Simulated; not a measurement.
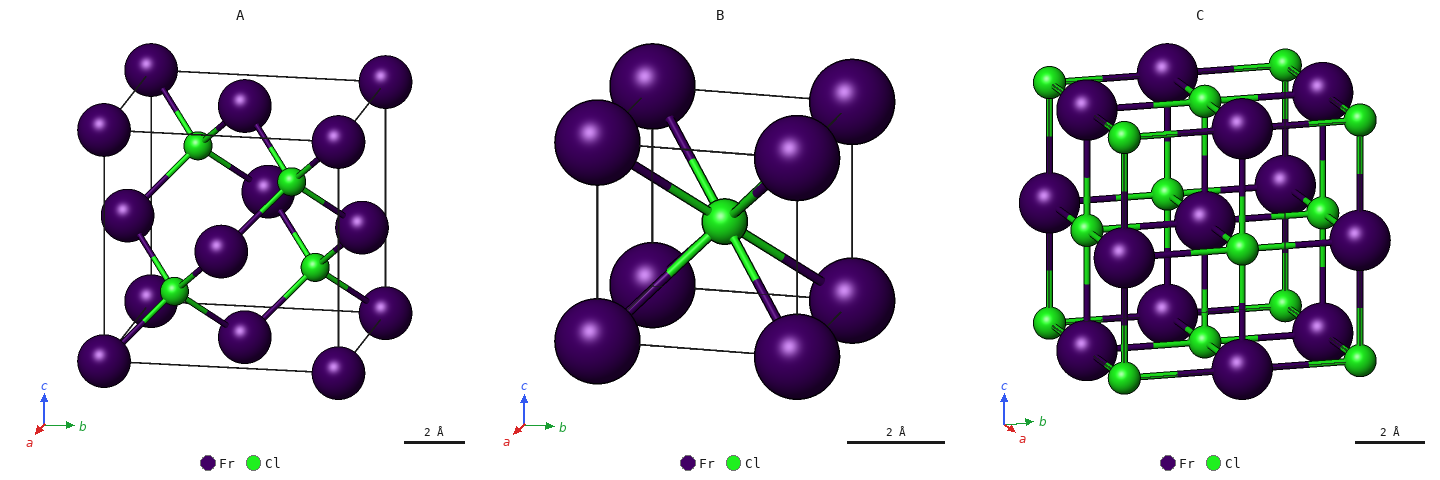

Three structures of FrCl, each relaxed to rest (conventional cells in solid outline, small ones repeated, each panel with its own scale). Method: DFT PBE, scalar-relativistic, plane waves, PAW, without spin polarisation.

### Give the type and space group of each panel.

A: zinc blende (sphalerite type), F-43m; B: caesium chloride (CsCl, B2) type, Pm-3m; C: rock salt (NaCl type), Fm-3m.

### Rank them by energy, lowest first.

C, then B (+44 meV/atom) and A (+81 meV/atom), energies at zero smearing.

### Collect the results in a table.

| panel | structure | E − E(lowest) (meV/atom) | volume (Å³/atom) | gap (eV) |
| --- | --- | --- | --- | --- |
| C | Fm-3m | 0 | 47.2 | 4.22 |
| B | Pm-3m | 44 | 39.6 | 4.34 |
| A | F-43m | 81 | 63.7 | 3.94 |

Some of these may be structure types tried for this composition rather than known phases, and the most stable form need not be among them. Gaps are taken on the k-mesh or band path of each run.

Run times: 3 timed runs behind this (PBE single point; inputs of 2 atoms) needed 4.4 to 15 s of wall time each, on 2 threads (processor not recorded). The program was a development build.
